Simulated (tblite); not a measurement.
Geometry relaxation, with input and output: CHP

The run: geometry relaxation of CHP (Phosphaethyne). Method and program: GFN2-xTB geometry optimisation, gas phase (tblite 0.8.0).

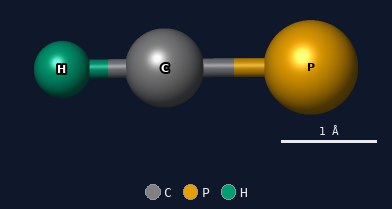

Figure 1. The input geometry (ball-and-stick view, seen at a tilt). Bond lengths as drawn: C–H 1.08 Å and C–P 1.54 Å.

**Input**
```
{"job": {"kind": "relax", "xc": "GFN2-xTB", "basis": "xTB"}, "charge": 0, "multiplicity": 1}
C     -0.150100     0.087900    -0.002600
P      1.384100    -0.051200    -0.011500
H     -1.222400     0.172700     0.001600
```

The first line tells a small driver script what to run in tblite; the rest is the geometry in Å.

Launch command:
```bash
OMP_NUM_THREADS=1 python <driver script> task.json out
```

**Log**
```
step      E/eV     max force
  0    -138.21029    1.151
  1    -138.20724    1.454
  2    -138.21838    0.110
  3    -138.21857    0.026
  4    -138.21859    0.015
  5    -138.21859    0.014
  6    -138.21862    0.020
  7    -138.21863    0.013
  8    -138.21863    0.003
```

**Trajectory as extended XYZ (Å, eV, eV/Å), 9 frames, from step=0 to step=8**
```
3
Properties=species:S:1:pos:R:3:forces:R:3 step=0 energy=-138.21029
C    -0.1501    0.0879   -0.0026   -1.1480   0.0760   0.0020
P     1.3841   -0.0512   -0.0115    0.4760  -0.0350  -0.0010
H    -1.2224    0.1727    0.0016    0.6710  -0.0410  -0.0010
3
Properties=species:S:1:pos:R:3:forces:R:3 step=1 energy=-138.20724
C    -0.1665    0.0890   -0.0026    1.4470  -0.1460  -0.0110
P     1.3909   -0.0517   -0.0115   -1.2250   0.1180   0.0080
H    -1.2129    0.1721    0.0016   -0.2220   0.0280   0.0030
3
Properties=species:S:1:pos:R:3:forces:R:3 step=2 energy=-138.21838
C    -0.1585    0.0881   -0.0027    0.0180  -0.0210  -0.0030
P     1.3835   -0.0510   -0.0115   -0.1090   0.0170   0.0020
H    -1.2135    0.1722    0.0016    0.0910   0.0030   0.0010
3
Properties=species:S:1:pos:R:3:forces:R:3 step=3 energy=-138.21857
C    -0.1586    0.0878   -0.0027   -0.0180  -0.0150  -0.0030
P     1.3820   -0.0508   -0.0115   -0.0060   0.0070   0.0010
H    -1.2119    0.1723    0.0016    0.0250   0.0080   0.0010
3
Properties=species:S:1:pos:R:3:forces:R:3 step=4 energy=-138.21859
C    -0.1589    0.0875   -0.0028   -0.0020  -0.0150  -0.0020
P     1.3817   -0.0506   -0.0114    0.0030   0.0060   0.0010
H    -1.2114    0.1724    0.0016   -0.0010   0.0090   0.0010
3
Properties=species:S:1:pos:R:3:forces:R:3 step=5 energy=-138.21859
C    -0.1589    0.0872   -0.0028    0.0030  -0.0140  -0.0020
P     1.3816   -0.0505   -0.0114    0.0050   0.0050   0.0010
H    -1.2112    0.1726    0.0017   -0.0080   0.0090   0.0010
3
Properties=species:S:1:pos:R:3:forces:R:3 step=6 energy=-138.21862
C    -0.1592    0.0854   -0.0031    0.0120  -0.0080  -0.0010
P     1.3816   -0.0497   -0.0113    0.0070   0.0020   0.0000
H    -1.2109    0.1737    0.0018   -0.0190   0.0060   0.0010
3
Properties=species:S:1:pos:R:3:forces:R:3 step=7 energy=-138.21863
C    -0.1592    0.0842   -0.0033    0.0090  -0.0020   0.0000
P     1.3817   -0.0492   -0.0112    0.0040   0.0000   0.0000
H    -1.2110    0.1744    0.0020   -0.0130   0.0020   0.0000
3
Properties=species:S:1:pos:R:3:forces:R:3 step=8 energy=-138.21863
C    -0.1592    0.0838   -0.0034    0.0020   0.0000   0.0000
P     1.3818   -0.0491   -0.0112    0.0010   0.0000   0.0000
H    -1.2112    0.1747    0.0020   -0.0030   0.0000   0.0000
```

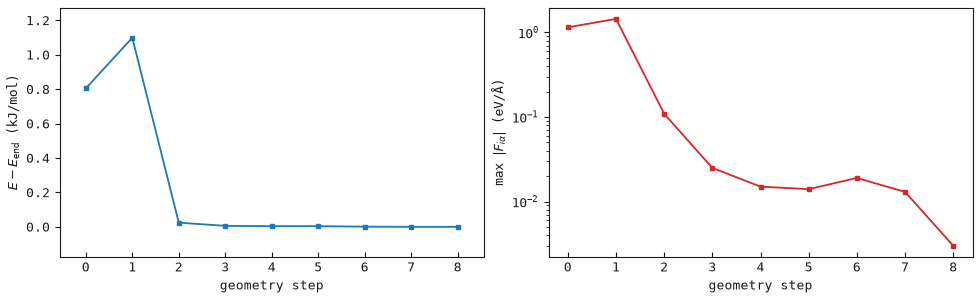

Figure 2. Progress of the relaxation, step by step (steps are counted from 0). The energy falls by 0.80 kJ/mol in 8 geometry steps. The largest force component goes from 1.1 to 0.003 eV/Å. The atom that moves furthest after the best rigid fit is H3 (0.011 Å). By element the largest moves are H 0.011 Å, C 0.010 Å, P 0.003 Å. Distances before and after: C1–H3 1.076 → 1.056 Å, C1–P2 1.541 → 1.547 Å. (Atoms are counted from 1 in the order of the input.)

**Key numbers**

- outcome: converged
- total energy: −138.2186 eV
- hardware: 1 CPU thread, shared host
- peak memory: 0.17 GiB
